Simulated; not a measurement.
# interstitial H in Zn: molecular dynamics

Aim: see whether the interstitial stays in its void or moves on. The start is relaxed first. Runs: 140 steps of 0.5 fs under a Nosé-Hoover thermostat at 900 K; 230 steps of 0.5 fs under a Langevin thermostat at 1260 K. The host cell (hcp) has 12 atoms; the extra atom is the last.

Method: DFT PBE, plane waves, PAW, scalar-relativistic, no spin polarisation.

## 1. The starting structure

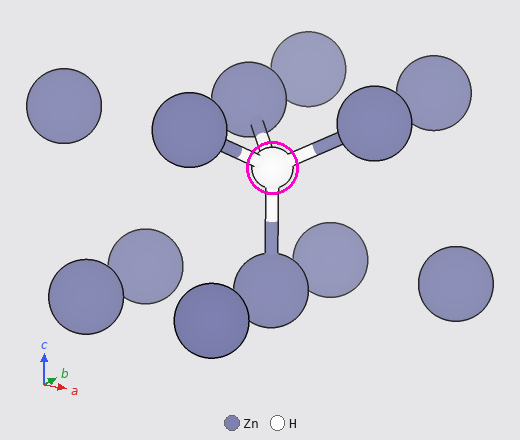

Start, viewed slightly off an axis; zinc blue, hydrogen white. Each atom of the cell is drawn once, at one copy chosen for all pictures, so bonds across the cell's faces may be missing. Ringed: H13.

Structure file:

```
Zn H
1.0
     5.32000    0.00000    0.00000
    -3.99000    6.91088    0.00000
     0.00000    0.00000    4.93696
Zn H
12 1
Direct
  0.00000 0.00000 0.00000
  0.16667 0.22222 0.50000
  0.00000 0.33333 0.00000
  0.16667 0.55556 0.50000
  0.00000 0.66667 0.00000
  0.16667 0.88889 0.50000
  0.50000 0.00000 0.00000
  0.66667 0.22222 0.50000
  0.50000 0.33333 0.00000
  0.66667 0.55556 0.50000
  0.50000 0.66667 0.00000
  0.66667 0.88889 0.50000
  0.66888 0.56045 0.85402
```

## 2. Preparing the start

Contents of input.yaml:

```yaml
accuracy: low
crystal:
  lattice:
    - [5.32, 0.0, 0.0]
    - [-3.99, 6.910883, 0.0]
    - [0.0, 0.0, 4.93696]
  atoms:
    - { symbol: Zn, position: [0.0, 0.0, 0.0] }
    - { symbol: Zn, position: [0.1666667, 0.2222222, 0.5] }
    - { symbol: Zn, position: [0.0, 0.3333333, 0.0] }
    - { symbol: Zn, position: [0.1666667, 0.5555556, 0.5] }
    - { symbol: Zn, position: [0.0, 0.6666667, 0.0] }
    - { symbol: Zn, position: [0.1666667, 0.8888889, 0.5] }
    - { symbol: Zn, position: [0.5, 0.0, 0.0] }
    - { symbol: Zn, position: [0.6666667, 0.2222222, 0.5] }
    - { symbol: Zn, position: [0.5, 0.3333333, 0.0] }
    - { symbol: Zn, position: [0.6666667, 0.5555556, 0.5] }
    - { symbol: Zn, position: [0.5, 0.6666667, 0.0] }
    - { symbol: Zn, position: [0.6666667, 0.8888889, 0.5] }
    - { symbol: H, position: [0.6688819, 0.5604464, 0.8540215] }
basis:
  ecutwfc: 420.0
kpoints:
  mp_grid: { grid: [4, 3, 3] }
hamiltonian:
  xc: pbe
scf:
  occupations: { method: fermi_dirac, width: 0.1 }
  lower_state_search: "off"
relax:
  f_tol: 0.08
  max_steps: 25
  adjacent_minimum: "off"
```

The run is started by

```console
$ dft run input.yaml --threads 2 --pin off --max-ram 5120MiB --backend cpu --events-out ev --progress --plain --runs-dir out
```

What it wrote:

```text
Warning: RAYON_NUM_THREADS=2 ignored (pool sized by the plan → 2); use --threads N
Engine: dft, x86_64-unknown-linux-gnu
Pseudopotentials: kind: paw
Pseudopotential: Zn, paw, valence charge 12, recommended cutoff 420 eV (normal), Zn.paw
Pseudopotential: H, paw, valence charge 1, recommended cutoff 420 eV (normal), H.paw
Functional definition: PBE
  parameter kappa = 0.804
  parameter beta = 0.06672455060314922
  exchange = pbe_x(kappa = kappa, mu = beta*pi^2/3)
  correlation = pbe_c(beta = beta)
Crystal: 13 atoms, lattice volume = 181.512 Å³
Basis set: ecut = 420 eV, 3531 PW (Γ), exchange–correlation on 72×108×72 points (8 copies of the dense FFT grid, shifted against one another)
Bands: 87, of which v1, the nominal top of the filled ones, is band 73 counted from 1 (72 counted from 0)
Symmetry: 1 space group operations
Space group: P1 (ITA 1), of the structure as read, at distance tolerance 5.7e-5 Å
k-points: 19 of 36 (time reversal used)
Non-local potential: Zn, projectors of the file, l = 0: 2, l = 1: 2, l = 2: 3, l = 3: 1
Non-local potential: H, projectors of the file, l = 0: 2, l = 1: 1
PAW form: soft (Blöchl's): semilocal exchange-correlation on the pseudo side does not see the compensation charge
PAW one-centre angular grid: Zn, 590 points (default); XC on 64 Gauss nodes
PAW one-centre angular grid: H, 110 points (default); XC on 64 Gauss nodes
Initial density: superposition of atomic densities (neutral atoms: chi_scale 0, normalization atom), corrected by the library's trained network
Initial wavefunctions: pseudopotential atomic-orbital guess
Functional: x = pbe(κ = 0.804, μ = 0.2195149727645171), c = pbe(β = 0.06672455060314922)
SCF iter   1: F=—  HF=-39842.988062 eV  |F-HF|=—  |Δ(HF+E_count)|=         —  Δρ=2.30e-3  dr2=2.10e-2  ethr=1.77e-3  ⟨swp⟩=8.3  Hψ=7474  notcnv=0  defer=18
preconditioner: auto → Kerker (q_TF=auto, 2.628 Å⁻¹)  [metal: Δε(μ)=0.047 eV  Ē_g=10.677 eV  σ=0.100 eV  W_gap=0.12  n_scr=46 (ndim 8)  ℏωp=33.2 eV  f_vac=0.000  D(μ)=3.56/eV (n_scr^D=24)]
SCF iter   2: F=—  HF=-39842.986801 eV  |F-HF|=—  |Δ(HF+E_count)|=   1.26e-3  Δρ=1.46e-3  dr2=9.28e-3  ethr=1.45e-5  ⟨swp⟩=1.7  Hψ=2258  notcnv=0  defer=23
SCF iter   3: F=—  HF=-39842.986370 eV  |F-HF|=—  |Δ(HF+E_count)|=   4.30e-4  Δρ=1.52e-3  dr2=4.53e-3  ethr=6.40e-6  ⟨swp⟩=2.0  Hψ=2977  notcnv=0  defer=23
SCF iter   4: F=—  HF=-39842.984570 eV  |F-HF|=—  |Δ(HF+E_count)|=   1.80e-3  Δρ=2.06e-4  dr2=1.54e-4  ethr=3.13e-6  ⟨swp⟩=2.0  Hψ=2967  notcnv=0  defer=23
SCF iter   5: F=—  HF=-39842.984575 eV  |F-HF|=—  |Δ(HF+E_count)|=   4.56e-6  Δρ=1.11e-4  dr2=1.50e-5  ethr=1.06e-7  ⟨swp⟩=2.0  Hψ=2986  notcnv=0  defer=23
SCF iter   6: F=-39842.984558 eV  HF=-39842.984572 eV  |F-HF|=1.46e-5  |Δ(HF+E_count)|=   2.45e-6  Δρ=8.01e-5  dr2=7.23e-6  ethr=1.03e-8  ⟨swp⟩=5.0  Hψ=6407  notcnv=0
SCF 1 converged in 6 iterations: F = -39842.984558 eV  dr2 = 7.23e-6
relax step   1: F+E_penalty+E_count = -39842.98455756 eV  Δ(F+E_penalty+E_count) = +0.000e0 eV  max|allowed force component| = 1.273e0 eV/Å  Δτ_max = 0.0000 Å  (6 SCF iters, dr2 threshold 1.00e-4 eV, accepted)
Initial density: handed on by an earlier stage of this run
Initial wavefunctions: those handed on with the density
iter 1 solved again at ethr=4.13e-6 eV; its pass at ethr=3.10e-3 eV (dr2=5.99e-3 eV) is discarded
SCF iter   1: F=—  HF=-39843.228032 eV  |F-HF|=—  |Δ(HF+E_count)|=         —  Δρ=2.40e-3  dr2=6.00e-3  ethr=4.13e-6  ⟨swp⟩=2.0  Hψ=7867  notcnv=0  defer=36
preconditioner: auto → Kerker (q_TF=auto, 2.628 Å⁻¹)  [metal: Δε(μ)=0.074 eV  Ē_g=10.664 eV  σ=0.100 eV  W_gap=0.18  n_scr=46 (ndim 8)  ℏωp=33.2 eV  f_vac=0.000  D(μ)=3.54/eV (n_scr^D=24)]
SCF iter   2: F=—  HF=-39843.227182 eV  |F-HF|=—  |Δ(HF+E_count)|=   8.50e-4  Δρ=1.32e-3  dr2=2.06e-3  ethr=4.13e-6  ⟨swp⟩=2.7  Hψ=2818  notcnv=0  defer=36
SCF iter   3: F=—  HF=-39843.227184 eV  |F-HF|=—  |Δ(HF+E_count)|=   1.51e-6  Δρ=7.36e-4  dr2=6.23e-4  ethr=1.42e-6  ⟨swp⟩=2.0  Hψ=2971  notcnv=0  defer=36
SCF iter   4: F=—  HF=-39843.226854 eV  |F-HF|=—  |Δ(HF+E_count)|=   3.30e-4  Δρ=1.77e-4  dr2=4.92e-5  ethr=4.30e-7  ⟨swp⟩=2.0  Hψ=2977  notcnv=0  defer=36
SCF iter   5: F=-39843.226850 eV  HF=-39843.226852 eV  |F-HF|=2.27e-6  |Δ(HF+E_count)|=   2.26e-6  Δρ=3.14e-5  dr2=2.15e-6  ethr=3.39e-8  ⟨swp⟩=4.1  Hψ=5888  notcnv=0
SCF 2 converged in 5 iterations: F = -39843.226850 eV  dr2 = 2.15e-6
relax step   2: F+E_penalty+E_count = -39843.22684967 eV  Δ(F+E_penalty+E_count) = -2.423e-1 eV  max|allowed force component| = 5.832e-1 eV/Å  Δτ_max = 0.0742 Å  (5 SCF iters, dr2 threshold 1.00e-4 eV, accepted)
SCF iter   1: F=—  HF=-39843.307333 eV  |F-HF|=—  |Δ(HF+E_count)|=         —  Δρ=2.31e-3  dr2=6.17e-3  ethr=4.27e-5  ⟨swp⟩=6.9  Hψ=7284  notcnv=0  defer=31
preconditioner: auto → Kerker (q_TF=auto, 2.628 Å⁻¹)  [metal: Δε(μ)=0.092 eV  Ē_g=10.649 eV  σ=0.100 eV  W_gap=0.22  n_scr=46 (ndim 8)  ℏωp=33.2 eV  f_vac=0.000  D(μ)=3.53/eV (n_scr^D=24)]
SCF iter   2: F=—  HF=-39843.306625 eV  |F-HF|=—  |Δ(HF+E_count)|=   7.08e-4  Δρ=1.35e-3  dr2=2.42e-3  ethr=4.25e-6  ⟨swp⟩=1.1  Hψ=1920  notcnv=0  defer=37
SCF iter   3: F=—  HF=-39843.306487 eV  |F-HF|=—  |Δ(HF+E_count)|=   1.38e-4  Δρ=6.08e-4  dr2=4.25e-4  ethr=1.67e-6  ⟨swp⟩=2.0  Hψ=2971  notcnv=0  defer=37
SCF iter   4: F=—  HF=-39843.306255 eV  |F-HF|=—  |Δ(HF+E_count)|=   2.32e-4  Δρ=1.79e-4  dr2=5.23e-5  ethr=2.93e-7  ⟨swp⟩=2.0  Hψ=2950  notcnv=0  defer=37
SCF iter   5: F=-39843.306248 eV  HF=-39843.306251 eV  |F-HF|=3.35e-6  |Δ(HF+E_count)|=   4.05e-6  Δρ=4.01e-5  dr2=3.43e-6  ethr=1.47e-8  ⟨swp⟩=4.3  Hψ=6044  notcnv=0
SCF 3 converged in 5 iterations: F = -39843.306248 eV  dr2 = 3.43e-6
relax step   3: F+E_penalty+E_count = -39843.30624769 eV  Δ(F+E_penalty+E_count) = -7.940e-2 eV  max|allowed force component| = 5.328e-2 eV/Å  Δτ_max = 0.0690 Å  (5 SCF iters, dr2 threshold 2.13e-5 eV, accepted)
iter 1 solved again at ethr=2.38e-9 eV; its pass at ethr=3.10e-3 eV (dr2=3.45e-6 eV) is discarded
SCF iter   1: F=—  HF=-39843.306261 eV  |F-HF|=—  |Δ(HF+E_count)|=         —  Δρ=4.03e-5  dr2=3.45e-6  ethr=2.38e-9  ⟨swp⟩=1.0  Hψ=4089  notcnv=0  defer=53
preconditioner: auto → Kerker (q_TF=auto, 2.628 Å⁻¹)  [metal: Δε(μ)=0.091 eV  Ē_g=10.651 eV  σ=0.100 eV  W_gap=0.22  n_scr=46 (ndim 8)  ℏωp=33.2 eV  f_vac=0.000  D(μ)=3.53/eV (n_scr^D=24)]
SCF iter   2: F=—  HF=-39843.306250 eV  |F-HF|=—  |Δ(HF+E_count)|=   1.10e-5  Δρ=2.21e-5  dr2=1.44e-6  ethr=2.38e-9  ⟨swp⟩=2.0  Hψ=2778  notcnv=0  defer=53
SCF iter   3: F=—  HF=-39843.306250 eV  |F-HF|=—  |Δ(HF+E_count)|=   1.51e-7  Δρ=1.41e-5  dr2=7.79e-7  ethr=9.91e-10  ⟨swp⟩=2.7  Hψ=3023  notcnv=0  defer=53
SCF iter   4: F=-39843.306250 eV  HF=-39843.306250 eV  |F-HF|=4.61e-8  |Δ(HF+E_count)|=   1.12e-7  Δρ=3.90e-6  dr2=7.03e-8  ethr=6.90e-11  ⟨swp⟩=3.6  Hψ=6922  notcnv=0
SCF 4 converged in 4 iterations: F = -39843.306250 eV  dr2 = 7.03e-8
relax step   4: F+E_penalty+E_count = -39843.30625011 eV  Δ(F+E_penalty+E_count) = -2.414e-6 eV  max|allowed force component| = 5.325e-2 eV/Å  Δτ_max = 0.0000 Å  (4 SCF iters, accepted)
SCF converged after 4 iterations
Free energy (F): -39843.306250 eV
Harris-Foulkes:  -39843.306250 eV  (|F-HF|=4.61e-8)
Internal energy: -39843.194569 eV  (E = F + TS)
E sigma→0 (E₀):  -39843.250410 eV
Entropy (-TS):   -0.111681 eV (-8.591 meV/atom)
Fermi energy:    11.378516 eV
--- Per-component energies (eV) ---
  E_band       = 610.103438
  E_kinetic    = 1588.992803
  E_local      = -18384.040905  (includes V_loc(G=0)·N_el)
  E_nonlocal   = 7326.696283
  E_hartree    = 7711.132404
  E_xc         = -1664.082102
  E_vxc        = -646.498988  (∫ρ·V_xc dr)
  E_paw        = -21895.811356  (= ΣΔE_a)
  E_vpaw       = -4697.303585  (= ΣTr[D̂ρ^β])
  E_aug_tail   = -0.005577  (compensation charges beyond the density's cutoff)
  E_ewald      = -14526.076118
  E_smearing   = -0.111681  (= −TS)
  E_closure    = 0.000000  (closes the sum)
  Σ components = -39843.306250   (vs F -39843.306250, Δ=0.00e0)
--- Forces (eV/Å), atoms counted from 1 ---
  atom   1  Zn    -0.01412734    -0.02573327    -0.02336547
  atom   2  Zn     0.00095285     0.00908009    -0.01298666
  atom   3  Zn     0.00571497     0.02138272    -0.02990204
  atom   4  Zn     0.00072765    -0.00684460     0.01662087
  atom   5  Zn    -0.02079445     0.04125025     0.04450473
  atom   6  Zn    -0.00469522    -0.00786340    -0.00511028
  atom   7  Zn     0.02326943     0.01266783    -0.01225343
  atom   8  Zn    -0.00290437     0.01023071    -0.00891172
  atom   9  Zn    -0.01792483    -0.02322126     0.04365413
  atom  10  Zn    -0.00032253    -0.00207795    -0.05324823
  atom  11  Zn     0.00931597     0.02826709     0.05003456
  atom  12  Zn     0.00350081    -0.00954487    -0.00538066
  atom  13  H      0.01728841    -0.04760343    -0.00364770
  max |Σ_I F_I| component: 1.01e-5 eV/Å
--- Relaxed structure (4 steps of the walk, 4 accepted, 0 SCFs on fresh bases) ---
  F+E_penalty+E_count = -39843.30625011 eV   max|allowed force component| = 5.325e-2 eV/Å
  atoms:
    - { symbol: Zn, position: [-0.0049211604660594575, -0.001001226105156206, -0.003926481342567239] }
    - { symbol: Zn, position: [0.16577226716504856, 0.22070633037889906, 0.5002055401471942] }
    - { symbol: Zn, position: [-0.002073077964522968, 0.33263879618881337, -0.0024905898028839447] }
    - { symbol: Zn, position: [0.16808369656892688, 0.5553247076556584, 0.5039760300540659] }
    - { symbol: Zn, position: [0.021404667368680297, 0.6758553827485022, 0.011415871879186343] }
    - { symbol: Zn, position: [0.17120702999811466, 0.8920114982355782, 0.49976601887817734] }
    - { symbol: Zn, position: [0.5043513801235563, 0.003843090210219135, -0.0015866192602573838] }
    - { symbol: Zn, position: [0.6688939110124373, 0.221519907000657, 0.5013992667065799] }
    - { symbol: Zn, position: [0.4841400819712597, 0.31496601134947705, 0.007876943559431743] }
    - { symbol: Zn, position: [0.6683861366101562, 0.5555524936748945, 0.4715929689371503] }
    - { symbol: Zn, position: [0.4891158724553103, 0.6746392583232655, 0.011783173980467094] }
    - { symbol: Zn, position: [0.668860400023239, 0.8908801236616922, 0.5006257322469746] }
    - { symbol: H, position: [0.6656608951338533, 0.5568434266775004, 0.8533836440164808] }
```

It took 33 s on 2 threads of Intel Xeon Platinum 8488C (Sapphire Rapids), shared host; peak memory 0.68 GiB.

Relaxation path:

| step | energy from step 1 (eV/cell) | largest force component (eV/Å) |
| --- | --- | --- |
| 1 | 0.0000 | 1.2729 |
| 2 | -0.2423 | 0.5832 |
| 3 | -0.3217 | 0.0533 |
| 4 | -0.3217 | 0.0532 |

Step 1 is the start. Step 4 solves the same geometry again.

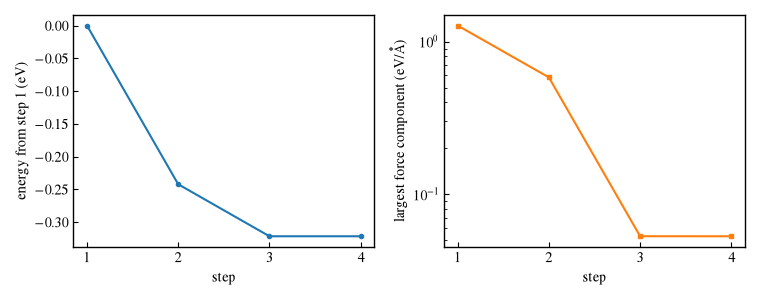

Energy and largest force along the relaxation.

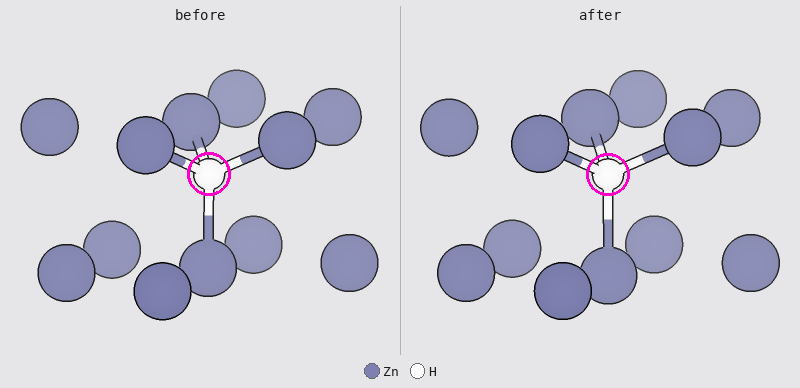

The structure before (left) and after (right), drawn at the same scale. Each atom of the cell is drawn once, at one copy chosen for all pictures, so bonds across the cell's faces may be missing.

Largest move: Zn10, 0.14 Å.

## 3. Run 1

140 steps of 0.5 fs under a Nosé-Hoover thermostat at 900 K, from the relaxed start.

Contents of input.yaml:

```yaml
accuracy: low
crystal:
  lattice:
    - [5.32, 0.0, 0.0]
    - [-3.99, 6.910883, 0.0]
    - [0.0, 0.0, 4.93696]
  atoms:
    - { symbol: Zn, position: [-0.00492116, -0.00100123, -0.00392648] }
    - { symbol: Zn, position: [0.16577227, 0.22070633, 0.50020554] }
    - { symbol: Zn, position: [-0.00207308, 0.3326388, -0.00249059] }
    - { symbol: Zn, position: [0.1680837, 0.55532471, 0.50397603] }
    - { symbol: Zn, position: [0.02140467, 0.67585538, 0.01141587] }
    - { symbol: Zn, position: [0.17120703, 0.8920115, 0.49976602] }
    - { symbol: Zn, position: [0.50435138, 0.00384309, -0.00158662] }
    - { symbol: Zn, position: [0.66889391, 0.22151991, 0.50139927] }
    - { symbol: Zn, position: [0.48414008, 0.31496601, 0.00787694] }
    - { symbol: Zn, position: [0.66838614, 0.55555249, 0.47159297] }
    - { symbol: Zn, position: [0.48911587, 0.67463926, 0.01178317] }
    - { symbol: Zn, position: [0.6688604, 0.89088012, 0.50062573] }
    - { symbol: H, position: [0.6656609, 0.55684343, 0.85338364] }
basis:
  ecutwfc: 420.0
kpoints:
  mp_grid: { grid: [4, 3, 3] }
hamiltonian:
  xc: pbe
scf:
  occupations: { method: fermi_dirac, width: 0.1 }
  lower_state_search: "off"
  max_iter: 76
md:
  timestep: 0.5
  n_steps: 140
  ensemble: nvt_nose_hoover
  temperature: 900.0
  initial_velocities: maxwell_boltzmann
  seed: 232272
  nose_hoover: { tau: 3.0, chain_length: 1 }
```

The run is started by

```console
$ dft run input.yaml --threads 2 --pin off --max-ram 5120MiB --backend cpu --events-out ev --progress --plain --runs-dir out
```

What it wrote, shortened:

```text
Warning: md: disabling space-group detection — thermal motion breaks the input geometry's symmetry, so no spatial operation reduces the k-mesh or symmetrises the density; time reversal is kept, so that k and −k are solved as one point where they differ and the mesh holds both, and exact [...]
Warning: RAYON_NUM_THREADS=2 ignored (pool sized by the plan → 2); use --threads N
[...]
Pseudopotentials: kind: paw
Pseudopotential: Zn, paw, valence charge 12, recommended cutoff 420 eV (normal), Zn.paw
Pseudopotential: H, paw, valence charge 1, recommended cutoff 420 eV (normal), H.paw
[...]
md step    18: t =     9.00 fs  T =   959.2 K  F+E_penalty+E_count = -39843.13649684 eV  E_kin = 1.487908 eV  conserved = -39841.91005456 eV  (3 SCF iters)
[...]
md step    27: t =    13.50 fs  T =   908.4 K  F+E_penalty+E_count = -39843.14591547 eV  E_kin = 1.408993 eV  conserved = -39841.91025514 eV  (2 SCF iters)
[...]
md step    36: t =    18.00 fs  T =   773.4 K  F+E_penalty+E_count = -39843.02329594 eV  E_kin = 1.199697 eV  conserved = -39841.91008350 eV  (3 SCF iters)
md step    37: t =    18.50 fs  T =   786.3 K  F+E_penalty+E_count = -39843.00869533 eV  E_kin = 1.219659 eV  conserved = -39841.91007442 eV  (3 SCF iters)
```

## 4. The log goes on: dynamics from the start

The log, continued, shortened:

```text
md step    38: t =    19.00 fs  T =   805.4 K  F+E_penalty+E_count = -39842.99440293 eV  E_kin = 1.249259 eV  conserved = -39841.91006780 eV  (2 SCF iters)
[...]
md step    58: t =    29.00 fs  T =   759.2 K  F+E_penalty+E_count = -39842.69232991 eV  E_kin = 1.177567 eV  conserved = -39841.91017857 eV  (3 SCF iters)
[...]
  atom   4  Zn     0.20233580    -0.11716823    -0.03675237
  atom   5  Zn    -0.34427005    -0.71535645     0.21070503
  atom   6  Zn     1.18671774    -1.06968689     0.02034217
  atom   7  Zn     0.63880015     0.69616799    -0.23833947
  atom   8  Zn    -0.29727953    -0.12200340     0.22715159
[...]
--- MD trajectory: 140 steps, t = 0.0 → 70.0 fs ---
  final state: T = 588.5 K   F+E_penalty+E_count = -39841.41683017 eV   E_kin = 0.912883 eV
  conserved energy: peak-to-peak 4.204e-4 eV (3.234e-5 eV/atom) over 70.0 fs
```

Run time: 16 min. Hardware: 2 threads of Intel Xeon Platinum 8488C (Sapphire Rapids), shared host; peak memory 0.81 GiB.

## 5. The trajectory

The trajectory, every 6 steps (energies from step 0); msd is the mean square displacement from the start, the centre of mass held:

```
time (fs)  T (K)  potential energy change (meV/atom)  conserved energy change (meV/atom)  msd H (Å²)  msd Zn (Å²)
      0.0    900                                 0.0                                0.00       0.000        0.000
      3.0    875                                 3.6                                0.00       0.019        0.000
      6.0    861                                11.5                                0.02       0.052        0.001
      9.0    959                                13.1                                0.01       0.055        0.003
     12.0    981                                11.1                                0.00       0.040        0.005
     15.0    825                                15.0                                0.00       0.051        0.007
     18.0    773                                21.8                                0.01       0.083        0.010
     21.0    930                                28.1                                0.01       0.118        0.014
     24.0   1064                                33.9                                0.01       0.157        0.018
     27.0    893                                41.0                                0.00       0.207        0.024
     30.0    728                                50.6                                0.01       0.256        0.029
     33.0    831                                59.1                                0.02       0.269        0.034
     36.0   1129                                62.5                                0.01       0.219        0.041
     39.0   1012                                66.0                                0.00       0.146        0.049
     42.0    690                                74.7                                0.00       0.110        0.056
     45.0    664                                86.4                                0.01       0.114        0.063
     48.0   1036                                97.5                                0.01       0.144        0.071
     51.0   1266                               108.0                                0.01       0.189        0.081
     54.0    801                               117.4                                0.01       0.213        0.091
     57.0    605                               121.7                                0.01       0.191        0.099
     60.0    824                               125.2                                0.01       0.149        0.107
     63.0   1256                               131.0                                0.02       0.135        0.118
     66.0   1015                               137.1                                0.01       0.190        0.128
     69.0    631                               143.1                                0.00       0.286        0.137
     70.0    589                               145.3                                0.01       0.318        0.140
```

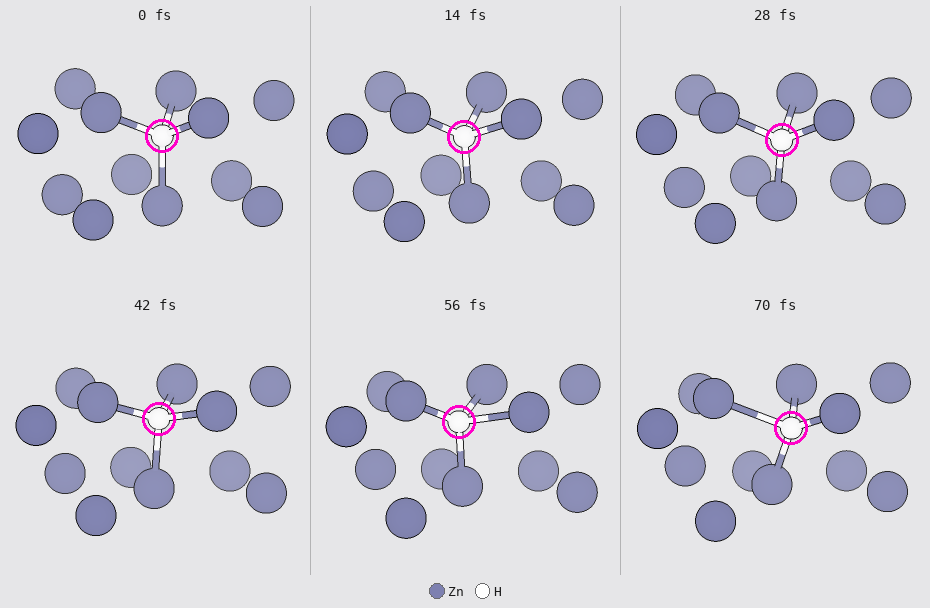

The system at six times, viewed slightly off an axis. Each atom of the cell is drawn once, at one copy chosen for all pictures, so bonds across the cell's faces may be missing. Atoms are followed across the cell's faces. Sticks are the contacts of the first frame, kept unless stretched by 40 %.

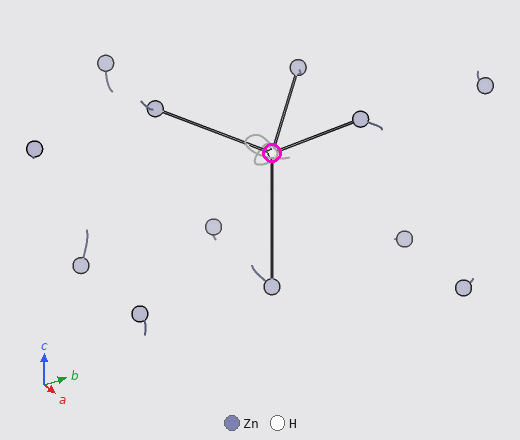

The track of every atom over the whole run, drawn from its starting place (pale balls).

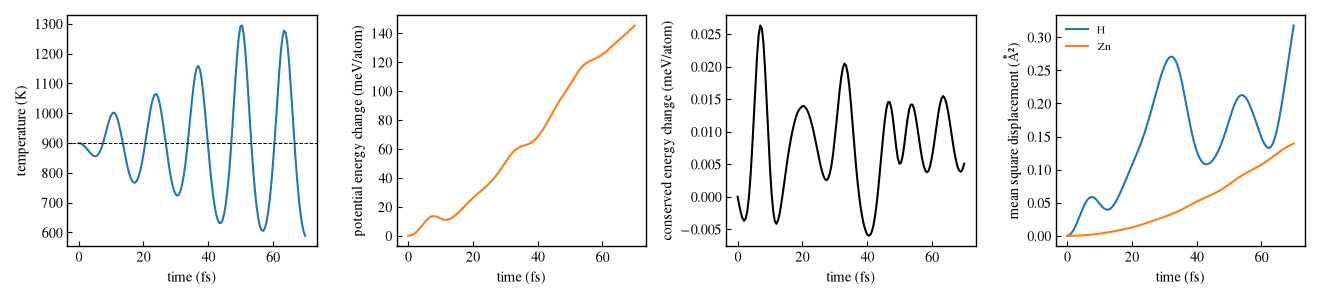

Time series of the run, each on its own scale. The dashed line is the set temperature.

(Part 1 of 2 ends here.)
